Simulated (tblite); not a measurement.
## Run report: C4H15NSi2, geometry relaxation (part 1 of 2)

C4H15NSi2, computed with GFN2-xTB geometry optimisation, gas phase (tblite 0.8.0).

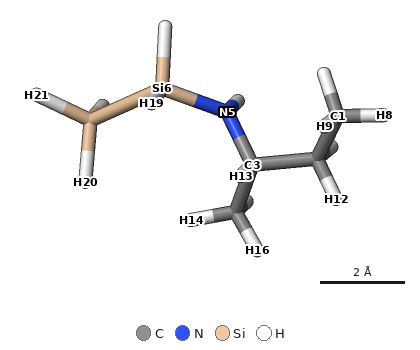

*The structure as given in the input (stick view, seen at a tilt; atoms are numbered from 1 in the order of the input).*

Results in brief:

```json
{"quantity": "outcome", "value": "converged"}
{"quantity": "total energy", "value": "−615.3050 eV"}
{"quantity": "hardware", "value": "1 CPU thread, shared host"}
{"quantity": "wall time", "value": "2 s"}
{"quantity": "peak memory", "value": "0.21 GiB"}
```

The input:
```
{"job": {"xc": "GFN2-xTB", "basis": "xTB", "kind": "relax"}, "charge": 0, "multiplicity": 1}
C     -2.713300     1.181700     0.219900
C     -2.163500    -0.205800    -0.032400
C     -0.685500    -0.205000    -0.504600
C     -0.259800    -1.624300    -0.849000
N      0.161100     0.385100     0.529300
Si     1.663500     1.153500     0.326100
Si     3.500100    -0.264300     0.207200
H     -3.774300     1.123900     0.496300
H     -2.636100     1.798900    -0.678300
H     -2.204700     1.691900     1.041800
H     -2.255200    -0.802400     0.896200
H     -2.788000    -0.707800    -0.774800
H     -0.654500     0.401600    -1.415400
H      0.750900    -1.654800    -1.273600
H     -0.267400    -2.262400     0.051600
H     -0.938300    -2.078400    -1.564500
H      0.136500    -0.167900     1.375600
H      1.817600     2.035100     1.507200
H      1.574200     1.996200    -0.884800
H      3.402300    -1.159600    -0.969800
H      4.766900     0.508600     0.118700
H      3.557200    -1.124400     1.427500
```

The first line tells a small driver script what to run in tblite; the rest is the geometry in Å.

Launch command:
```bash
OMP_NUM_THREADS=1 python <driver script> task.json out
```

Output:
```
step      E/eV     max force
  0    -615.15347    1.120
  1    -615.19893    0.364
  2    -615.21385    0.309
  3    -615.22948    0.287
  4    -615.23698    0.264
  5    -615.24381    0.153
  6    -615.24820    0.186
  7    -615.25299    0.203
  8    -615.25739    0.160
  9    -615.26089    0.141
 10    -615.26338    0.121
 11    -615.26554    0.121
 12    -615.26751    0.105
 13    -615.26918    0.112
 14    -615.27055    0.103
 15    -615.27175    0.076
 16    -615.27286    0.083
 17    -615.27377    0.055
 18    -615.27444    0.067
 19    -615.27502    0.063
 20    -615.27569    0.070
 21    -615.27658    0.084
 22    -615.27760    0.091
 23    -615.27848    0.062
 24    -615.27904    0.044
 25    -615.27938    0.035
 26    -615.27938    0.035
 27    -615.27953    0.027
 28    -615.27989    0.028
 29    -615.28000    0.027
 30    -615.28025    0.030
 31    -615.28037    0.031
 32    -615.28051    0.030
 33    -615.28066    0.028
 34    -615.28083    0.031
 35    -615.28098    0.029
 36    -615.28112    0.023
 37    -615.28127    0.029
 38    -615.28143    0.030
 39    -615.28158    0.031
 40    -615.28172    0.027
 41    -615.28186    0.029
 42    -615.28203    0.027
 43    -615.28220    0.030
 44    -615.28236    0.031
 45    -615.28249    0.029
 46    -615.28262    0.028
 47    -615.28277    0.028
 48    -615.28294    0.033
 49    -615.28312    0.038
 50    -615.28332    0.040
 51    -615.28358    0.037
 52    -615.28387    0.042
 53    -615.28410    0.033
 54    -615.28424    0.021
 55    -615.28433    0.020
 56    -615.28441    0.030
 57    -615.28452    0.038
 58    -615.28464    0.031
 59    -615.28474    0.023
 60    -615.28483    0.021
 61    -615.28493    0.024
 62    -615.28505    0.029
 63    -615.28520    0.028
 64    -615.28534    0.028
 65    -615.28547    0.029
 66    -615.28563    0.029
 67    -615.28583    0.033
 68    -615.28604    0.035
 69    -615.28623    0.033
 70    -615.28640    0.031
 71    -615.28657    0.033
 72    -615.28677    0.037
 73    -615.28701    0.039
 74    -615.28729    0.036
 75    -615.28765    0.049
 76    -615.28815    0.054
 77    -615.28886    0.076
 78    -615.28975    0.086
 79    -615.29066    0.082
 80    -615.29071    0.101
 81    -615.29184    0.056
 82    -615.29215    0.044
 83    -615.29268    0.037
 84    -615.29299    0.041
 85    -615.29353    0.046
 86    -615.29399    0.044
 87    -615.29452    0.045
 88    -615.29500    0.055
 89    -615.29556    0.058
 90    -615.29623    0.054
 91    -615.29695    0.054
 92    -615.29735    0.072
 93    -615.29810    0.058
 94    -615.29857    0.046
 95    -615.29896    0.035
 96    -615.29938    0.049
 97    -615.29987    0.055
 98    -615.30031    0.043
 99    -615.30070    0.040
100    -615.30104    0.033
101    -615.30134    0.036
102    -615.30157    0.041
103    -615.30179    0.041
104    -615.30202    0.038
105    -615.30229    0.037
106    -615.30253    0.030
107    -615.30266    0.027
108    -615.30277    0.023
109    -615.30286    0.017
110    -615.30295    0.021
111    -615.30302    0.018
112    -615.30307    0.017
113    -615.30311    0.017
114    -615.30315    0.015
115    -615.30319    0.018
116    -615.30322    0.012
117    -615.30324    0.010
118    -615.30327    0.015
119    -615.30331    0.019
120    -615.30336    0.024
121    -615.30341    0.020
122    -615.30346    0.016
123    -615.30351    0.021
124    -615.30357    0.024
125    -615.30362    0.017
126    -615.30368    0.016
127    -615.30372    0.018
128    -615.30377    0.027
129    -615.30382    0.026
130    -615.30387    0.013
131    -615.30389    0.013
132    -615.30392    0.012
133    -615.30394    0.015
134    -615.30397    0.012
135    -615.30399    0.009
136    -615.30401    0.007
137    -615.30402    0.008
138    -615.30403    0.007
139    -615.30404    0.008
140    -615.30406    0.008
141    -615.30407    0.010
142    -615.30409    0.009
143    -615.30410    0.009
144    -615.30412    0.008
145    -615.30413    0.007
146    -615.30414    0.007
147    -615.30415    0.007
148    -615.30416    0.009
149    -615.30418    0.007
150    -615.30419    0.007
151    -615.30420    0.007
152    -615.30421    0.008
153    -615.30422    0.008
154    -615.30423    0.007
155    -615.30424    0.007
156    -615.30425    0.007
157    -615.30425    0.006
158    -615.30426    0.008
159    -615.30427    0.008
160    -615.30427    0.007
161    -615.30428    0.008
162    -615.30429    0.009
163    -615.30431    0.013
164    -615.30433    0.014
165    -615.30434    0.013
166    -615.30436    0.009
167    -615.30438    0.011
168    -615.30440    0.011
169    -615.30442    0.013
170    -615.30445    0.016
171    -615.30448    0.014
172    -615.30450    0.012
173    -615.30452    0.010
174    -615.30454    0.010
175    -615.30455    0.008
176    -615.30457    0.007
177    -615.30457    0.009
178    -615.30458    0.009
179    -615.30459    0.009
180    -615.30460    0.008
181    -615.30461    0.006
182    -615.30462    0.005
183    -615.30462    0.006
184    -615.30463    0.007
185    -615.30464    0.006
186    -615.30464    0.006
187    -615.30465    0.005
188    -615.30466    0.006
189    -615.30466    0.007
190    -615.30467    0.007
191    -615.30468    0.008
192    -615.30469    0.006
193    -615.30469    0.009
194    -615.30470    0.010
195    -615.30471    0.010
196    -615.30472    0.009
197    -615.30473    0.006
198    -615.30474    0.006
199    -615.30475    0.005
200    -615.30475    0.006
201    -615.30476    0.005
202    -615.30476    0.005
203    -615.30477    0.005
204    -615.30478    0.005
205    -615.30478    0.007
206    -615.30479    0.006
207    -615.30480    0.007
208    -615.30481    0.008
209    -615.30482    0.008
210    -615.30483    0.009
211    -615.30484    0.009
212    -615.30486    0.008
213    -615.30487    0.006
214    -615.30488    0.008
215    -615.30488    0.007
216    -615.30489    0.006
217    -615.30490    0.006
218    -615.30490    0.007
219    -615.30491    0.009
220    -615.30492    0.007
221    -615.30493    0.008
222    -615.30494    0.008
223    -615.30495    0.010
224    -615.30497    0.010
225    -615.30498    0.006
226    -615.30498    0.005
227    -615.30499    0.006
228    -615.30500    0.006
229    -615.30501    0.008
230    -615.30502    0.008
231    -615.30502    0.005
232    -615.30503    0.004
233    -615.30503    0.004
```

Trajectory as extended XYZ (Å, eV, eV/Å), 12 frames, from step=0 to step=233:
```
22
Properties=species:S:1:pos:R:3:forces:R:3 step=0 energy=-615.15347
C    -2.7133    1.1817    0.2199   -0.4030   0.4360   0.1460
C    -2.1635   -0.2058   -0.0324    0.2080  -0.4230   0.4440
C    -0.6855   -0.2050   -0.5046   -0.4650   0.0830   0.4680
C    -0.2598   -1.6243   -0.8490    0.3520  -0.5930   0.2230
N     0.1611    0.3851    0.5293   -0.7820  -0.3740  -0.3090
Si    1.6635    1.1535    0.3261    0.9650   0.4950  -0.2790
Si    3.5001   -0.2643    0.2072   -0.0270   0.0750   0.1210
H    -3.7743    1.1239    0.4963    0.2270  -0.0320  -0.1160
H    -2.6361    1.7989   -0.6783    0.0450  -0.0720   0.1430
H    -2.2047    1.6919    1.0418    0.1120  -0.1570  -0.2330
H    -2.2552   -0.8024    0.8962    0.1680   0.2140  -0.2910
H    -2.7880   -0.7078   -0.7748    0.1310   0.0410  -0.1220
H    -0.6545    0.4016   -1.4154    0.3130   0.1700   0.1760
H     0.7509   -1.6548   -1.2736   -0.2300   0.1090   0.1520
H    -0.2674   -2.2624    0.0516    0.0350   0.2990  -0.2850
H    -0.9383   -2.0784   -1.5645   -0.0660   0.0620  -0.0910
H     0.1365   -0.1679    1.3756   -0.3090  -0.0690  -0.0210
H     1.8176    2.0351    1.5072   -0.1570  -0.0740  -0.1250
H     1.5742    1.9962   -0.8848   -0.1330  -0.0820   0.1550
H     3.4023   -1.1596   -0.9698    0.1750   0.0630   0.2280
H     4.7669    0.5086    0.1187   -0.2700  -0.3270   0.0170
H     3.5572   -1.1244    1.4275    0.1120   0.1570  -0.4010
22
Properties=species:S:1:pos:R:3:forces:R:3 step=21 energy=-615.27658
C    -2.6993    1.1874    0.2200    0.0010   0.0120  -0.0070
C    -2.1627   -0.2146   -0.0279    0.0330  -0.0280  -0.0290
C    -0.6956   -0.2068   -0.4773    0.0550  -0.0050   0.0500
C    -0.2458   -1.6267   -0.8419    0.0050   0.0060  -0.0020
N     0.1263    0.3762    0.5576    0.0070   0.0060   0.0250
Si    1.6528    1.1392    0.3191   -0.0150   0.0200  -0.0090
Si    3.4934   -0.2657    0.1849   -0.0690   0.0470  -0.0120
H    -3.7435    1.1452    0.5189   -0.0140   0.0120   0.0420
H    -2.6251    1.7871   -0.6831    0.0070   0.0110  -0.0370
H    -2.1245    1.6775    1.0003    0.0100   0.0140   0.0180
H    -2.2465   -0.8065    0.8881    0.0030   0.0070  -0.0140
H    -2.7609   -0.7047   -0.7968   -0.0350  -0.0170  -0.0320
H    -0.5941    0.4368   -1.3602   -0.0140  -0.0480   0.0510
H     0.7680   -1.6191   -1.2368   -0.0090   0.0300   0.0250
H    -0.2650   -2.2644    0.0415   -0.0190   0.0150  -0.0280
H    -0.9090   -2.0497   -1.5923    0.0120  -0.0250  -0.0020
H    -0.0041   -0.1054    1.4364   -0.0280  -0.0080  -0.0170
H     1.7377    2.0453    1.4783    0.0240  -0.0340  -0.0220
H     1.4394    1.9548   -0.8841    0.0280  -0.0100  -0.0080
H     3.4860   -1.1857   -0.9612   -0.0090   0.0020  -0.0180
H     4.7650    0.4564    0.1047    0.0130   0.0220   0.0000
H     3.5969   -1.1372    1.3617    0.0160  -0.0330   0.0250
22
Properties=species:S:1:pos:R:3:forces:R:3 step=42 energy=-615.28203
C    -2.6935    1.1912    0.2143    0.0070   0.0010   0.0050
C    -2.1711   -0.2176   -0.0383   -0.0090   0.0180  -0.0040
C    -0.6977   -0.2125   -0.4671   -0.0180   0.0040   0.0020
C    -0.2354   -1.6286   -0.8247   -0.0030   0.0040  -0.0050
N     0.1133    0.3785    0.5710   -0.0110   0.0010   0.0100
Si    1.6423    1.1337    0.3249   -0.0010  -0.0160   0.0020
Si    3.4790   -0.2672    0.1780    0.0240  -0.0110  -0.0020
H    -3.7268    1.1629    0.5542    0.0170  -0.0040  -0.0110
H    -2.6429    1.7825   -0.6976   -0.0080  -0.0080   0.0140
H    -2.0877    1.6811    0.9722    0.0000   0.0120  -0.0080
H    -2.2731   -0.8134    0.8735    0.0090   0.0020  -0.0250
H    -2.7658   -0.6947   -0.8202    0.0080  -0.0070   0.0120
H    -0.5922    0.4279   -1.3496    0.0090  -0.0150  -0.0070
H     0.7928   -1.6072   -1.1775    0.0120  -0.0120   0.0060
H    -0.2874   -2.2743    0.0505   -0.0060   0.0050   0.0000
H    -0.8647   -2.0504   -1.6043   -0.0010  -0.0040  -0.0060
H    -0.0222   -0.1058    1.4469   -0.0030   0.0060   0.0240
H     1.7459    2.0388    1.4791    0.0010   0.0030   0.0160
H     1.4492    1.9429   -0.8852   -0.0140   0.0030  -0.0070
H     3.4731   -1.1642   -0.9882    0.0020   0.0160   0.0050
H     4.7379    0.4810    0.1035   -0.0020  -0.0080  -0.0050
H     3.6167   -1.1653    1.3349   -0.0130   0.0110  -0.0180
22
Properties=species:S:1:pos:R:3:forces:R:3 step=63 energy=-615.28520
C    -2.6854    1.1988    0.1964   -0.0040  -0.0030   0.0030
C    -2.1696   -0.2121   -0.0552    0.0200  -0.0060  -0.0100
C    -0.6894   -0.2208   -0.4566    0.0200  -0.0100  -0.0080
C    -0.2319   -1.6452   -0.7895   -0.0010  -0.0040   0.0100
N     0.1057    0.3782    0.5896   -0.0040  -0.0030  -0.0030
Si    1.6346    1.1336    0.3451    0.0030  -0.0200   0.0010
Si    3.4761   -0.2564    0.1414    0.0020   0.0010  -0.0010
H    -3.7017    1.1686    0.5813   -0.0220   0.0100  -0.0060
H    -2.6800    1.7790   -0.7233    0.0130  -0.0090  -0.0050
H    -2.0504    1.7018    0.9211    0.0020   0.0050  -0.0020
H    -2.2895   -0.8103    0.8526    0.0030   0.0010  -0.0110
H    -2.7509   -0.6855   -0.8487   -0.0230   0.0010   0.0160
H    -0.5599    0.4054   -1.3460    0.0000   0.0050   0.0030
H     0.8194   -1.6460   -1.0710   -0.0250  -0.0010   0.0030
H    -0.3575   -2.2914    0.0779    0.0060  -0.0010  -0.0030
H    -0.8162   -2.0523   -1.6118    0.0100   0.0090   0.0150
H    -0.0516   -0.0853    1.4732    0.0090  -0.0030  -0.0040
H     1.7477    2.0124    1.5181    0.0040   0.0050   0.0140
H     1.4204    1.9623   -0.8485    0.0020   0.0150  -0.0040
H     3.4717   -1.1057   -1.0600   -0.0010   0.0120   0.0080
H     4.7394    0.4861    0.0996   -0.0030   0.0080  -0.0070
H     3.6084   -1.1958    1.2643   -0.0100  -0.0120  -0.0080
```

Hardware: one thread of AMD EPYC 7B13. The machine was shared with other jobs.
